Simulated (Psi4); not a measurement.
# C3H7Br (SMILES CCCBr): BLYP/def2-SVP

Aim: the vertical singlet–triplet gap of C3H7Br at BLYP/def2-SVP, from 2 runs. 

Program for the calculation: Psi4 1.11.

3 further runs of the same task are left out: 2 that didn't finish, 1 set aside as unsound or not needed.

## (1) The molecule

C3H7Br has 11 atoms, charge 0, and is taken as a singlet. As SMILES, `CCCBr`. The coordinates come from a PBE0-D4/def2-TZVP relaxation. This is one conformer, not always the lowest.

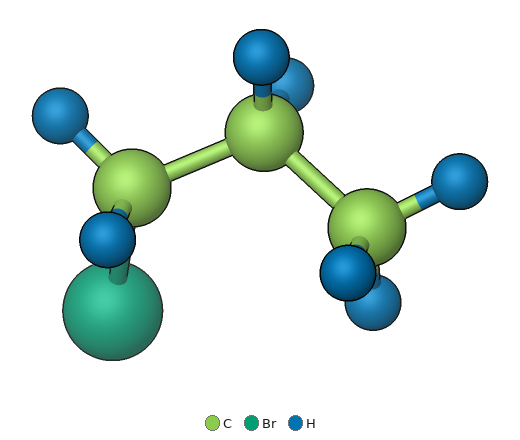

The structure, seen from a chosen angle (carbon green, bromine teal, hydrogen blue).

## (2) The energy at BLYP/def2-SVP

Contents of run.py:

```python
import psi4

psi4.set_memory(1600000000)
psi4.set_num_threads(1)
psi4.set_output_file('run.log', False)

m = psi4.geometry("""
0 1
C     -0.555400     1.176300     0.174600
C     -0.232700    -0.258200     0.548300
C      0.751200    -0.933400    -0.376500
Br     0.042600    -1.165200    -2.181600
H     -1.020500     1.228900    -0.811600
H     -1.242800     1.621500     0.896400
H      0.349400     1.789900     0.151000
H     -1.148000    -0.854800     0.598800
H      0.212600    -0.288200     1.551000
H      1.664500    -0.352300    -0.499500
H      1.004600    -1.937400    -0.042700
symmetry c1
no_reorient
no_com
""")

options = {'basis': 'def2-SVP', 'puream': True, 'e_convergence': 1e-09, 'd_convergence': 1e-08, 'scf_type': 'pk', 'dft_radial_points': 99, 'dft_spherical_points': 590}
psi4.set_options(options)

E, wfn = psi4.energy('blyp', return_wfn=True)
psi4.oeprop(wfn, 'MAYER_INDICES', 'DIPOLE', 'QUADRUPOLE')
print(f'blyp energy: {E:.10f} Eh')
```

Started as:

```
$ python run.py
```

run.log:

```text
[...]
  Running in c1 symmetry.
[...]
  Nuclear repulsion =  245.542620113147109
[...]
  Multiplicity = 1
[...]
  Nalpha       = 30
  Nbeta        = 30
[...]
    Number of basis functions: 109
[...]
   @RKS iter   1: -2691.43936579625961   -1.02356e+00   1.53555e-02 DIIS/ADIIS
[...]
   @RKS iter  12: -2692.23170956824970   -1.50067e-11   9.52823e-09 DIIS
[...]
    Orbital Energies [Eh]
    ---------------------
    Doubly Occupied:
       1A   -481.048159     2A    -61.778167     3A    -55.720244
       4A    -55.716199     5A    -55.716123     6A     -9.967596
       7A     -9.932506     8A     -9.916262     9A     -8.371646
      10A     -6.257689    11A     -6.244065    12A     -6.243796
      13A     -2.463644    14A     -2.460184    15A     -2.459978
      16A     -2.449890    17A     -2.449889    18A     -0.739921
      19A     -0.674620    20A     -0.597041    21A     -0.518161
      22A     -0.416726    23A     -0.409185    24A     -0.371895
      25A     -0.338101    26A     -0.317182    27A     -0.308555
      28A     -0.292648    29A     -0.225667    30A     -0.222977
[...]
  @RKS Final Energy: -2692.23170956824970
   => Energetics <=
    Nuclear Repulsion Energy =            245.5426201131471089
    One-Electron Energy =               -4228.6446522324567923
    Two-Electron Energy =                1401.0193481044582313
    DFT Exchange-Correlation Energy =    -110.1490255533986868
    Empirical Dispersion Energy =           0.0000000000000000
    VV10 Nonlocal Energy =                  0.0000000000000000
    Total Energy =                      -2692.2317095682496983
[...]
 Multipole Moments:
 ------------------------------------------------------------------------------------
     Multipole            Electronic (a.u.)      Nuclear  (a.u.)        Total (a.u.)
 ------------------------------------------------------------------------------------
 L = 1.  Multiply by 2.5417464519 to convert [e a0] to [Debye]
 Dipole X            :         -1.8716950            2.0586676            0.1869727
 Dipole Y            :         75.0805260          -74.9582544            0.1222715
 Dipole Z            :        137.5644145         -136.8808001            0.6836144
 Magnitude           :                                                    0.7191924
 L = 2.  Multiply by 1.3450342976 to convert [e a0^2] to [Debye ang]
 Quadrupole XX       :        -76.4261015           48.1235716          -28.3025299
 Quadrupole XY       :         48.8326903          -49.1389764           -0.3062862
[...]
```

Standard output:

```text
blyp energy: -2692.2317095682 Eh
```

Run time: 19 s. Hardware: 1 thread of Intel Xeon 6975P-C (Granite Rapids), shared host; peak memory 0.61 GiB.

## (3) The triplet: energy and gradient at UBLYP/def2-SVP

Contents of c3h7br.py:

```python
import psi4

psi4.set_memory(1600000000)
psi4.set_num_threads(1)
psi4.core.set_output_file('run.log', False)

geom = psi4.geometry("""
0 3
C     -1.04955389     2.22288484     0.32994618
C     -0.43973927    -0.48792729     1.03613683
C      1.41956226    -1.76387036    -0.71148189
Br     0.08050233    -2.20190888    -4.12262651
H     -1.92846551     2.32228443    -1.53370172
H     -2.34855163     3.06419091     1.69395050
H      0.66027031     3.38242079     0.28534864
H     -2.16940559    -1.61533789     1.13156800
H      0.40175577    -0.54461907     2.93096522
H      3.14544913    -0.66575051    -0.94391820
H      1.89841886    -3.66115539    -0.08069131
units bohr
symmetry c1
""")

psi4.set_options({
    'basis': 'def2-SVP',
    'reference': 'uks',
    'puream': True,
    'e_convergence': 1e-09,
    'd_convergence': 1e-08,
    'scf_type': 'pk',
    'dft_radial_points': 99,
    'dft_spherical_points': 590,
    'maxiter': 200,
})

e, wfn = psi4.gradient('blyp', molecule=geom, return_wfn=True)
psi4.oeprop(wfn, 'MULLIKEN_CHARGES', 'QUADRUPOLE', 'DIPOLE')
print('gradient / Eh bohr^-1')
print(e.np.round(6))
print(f'energy = {wfn.energy():.10f} Eh')
for k, v in sorted(psi4.core.scalar_variables().items()):
    print(f'{k:45s} {v:18.10f}')
```

Started as:

```
$ python c3h7br.py
```

run.log, shortened:

```text
[...]
  Running in c1 symmetry.
[...]
  Nuclear repulsion =  245.542620496683469
[...]
  Multiplicity = 3
[...]
  Nalpha       = 31
  Nbeta        = 29
[...]
    Number of basis functions: 109
[...]
   @UKS iter   1: -2691.11645943677286   -7.00654e-01   1.56962e-02 ADIIS/DIIS
[...]
   @UKS iter  19: -2692.01914905789772   -9.09495e-12   9.38033e-09 DIIS
[...]
   @S^2 Observed:                2.001989569E+00
[...]
  @UKS Final Energy: -2692.01914905789772
   => Energetics <=
    Nuclear Repulsion Energy =            245.5426204966834689
    One-Electron Energy =               -4227.4182740571304748
    Two-Electron Energy =                1400.0217635367621369
    DFT Exchange-Correlation Energy =    -110.1652590342128377
    Empirical Dispersion Energy =           0.0000000000000000
    VV10 Nonlocal Energy =                  0.0000000000000000
    Total Energy =                      -2692.0191490578977209
[...]
  -Total Gradient:
     Atom            X                  Y                   Z
    ------   -----------------  -----------------  -----------------
       1       -0.000025461824    -0.001607731350    -0.002859627212
       2       -0.013749827337     0.005046233526    -0.006346175962
       3       -0.018667870188    -0.028427788745    -0.104005562673
       4        0.046105804797     0.019690334017     0.123764373731
       5        0.005168086837    -0.001111718099     0.011210467137
       6        0.007339331282    -0.005693689836    -0.006364843748
       7       -0.008890084407    -0.006701765422     0.000334430751
       8        0.012735637801     0.006877400641     0.000020150635
       9        0.002532493682    -0.002729216851    -0.013123254687
      10       -0.020603914262    -0.004522454461     0.001443613963
      11       -0.011941308011     0.019177687245    -0.004065769948
[...]
```

Standard output:

```text
gradient / Eh bohr^-1
[[-2.50000e-05 -1.60800e-03 -2.86000e-03]
 [-1.37500e-02  5.04600e-03 -6.34600e-03]
 [-1.86680e-02 -2.84280e-02 -1.04006e-01]
 [ 4.61060e-02  1.96900e-02  1.23764e-01]
 [ 5.16800e-03 -1.11200e-03  1.12100e-02]
 [ 7.33900e-03 -5.69400e-03 -6.36500e-03]
 [-8.89000e-03 -6.70200e-03  3.34000e-04]
 [ 1.27360e-02  6.87700e-03  2.00000e-05]
 [ 2.53200e-03 -2.72900e-03 -1.31230e-02]
 [-2.06040e-02 -4.52200e-03  1.44400e-03]
 [-1.19410e-02  1.91780e-02 -4.06600e-03]]
energy = -2692.0191490579 Eh
CURRENT ENERGY                                  -2692.0191490579
CURRENT REFERENCE ENERGY                        -2692.0191490579
DD SOLVATION ENERGY                                 0.0000000000
DFT FUNCTIONAL TOTAL ENERGY                     -2692.0191490579
DFT TOTAL ENERGY                                -2692.0191490579
DFT VV10 ENERGY                                     0.0000000000
DFT XC ENERGY                                    -110.1652590342
GRID ELECTRONS ALPHA                               30.9999991074
GRID ELECTRONS BETA                                28.9999991697
GRID ELECTRONS TOTAL                               59.9999982770
NUCLEAR REPULSION ENERGY                          245.5426204967
ONE-ELECTRON ENERGY                             -4227.4182740571
PCM POLARIZATION ENERGY                             0.0000000000
PE ENERGY                                           0.0000000000
SCF ITERATION ENERGY                            -2692.0191490579
SCF ITERATIONS                                     19.0000000000
SCF TOTAL ENERGY                                -2692.0191490579
TWO-ELECTRON ENERGY                              1400.0217635368
XC GRID RADIAL POINTS                              99.0000000000
XC GRID SPHERICAL POINTS                          590.0000000000
XC GRID TOTAL POINTS                           598217.0000000000
```

Wall time 48 s (1 thread of Intel Xeon 6975P-C (Granite Rapids), shared host); peak memory 0.61 GiB.

## (4) Results

At BLYP/def2-SVP:

| quantity | value |
| --- | --- |
| singlet: total energy | -2692.23171 Eh |
| singlet: dipole moment | 1.83 D |
| singlet: HOMO energy | -6.07 eV |
| singlet: LUMO energy | -0.39 eV |
| singlet: HOMO–LUMO gap | 5.68 eV |
| triplet: total energy | -2692.01915 Eh |
| triplet: dipole moment | 0.43 D |
| triplet: HOMO energy (highest over α and β) | -0.70 eV |
| triplet: ⟨S²⟩ | 2.002 |
| triplet: largest force on an atom | 6.867 eV/Å |
| vertical energy of the triplet above the singlet | 5.784 eV |

**Reading.** At this shape the triplet lies 5.78 eV (558 kJ/mol) above the singlet.
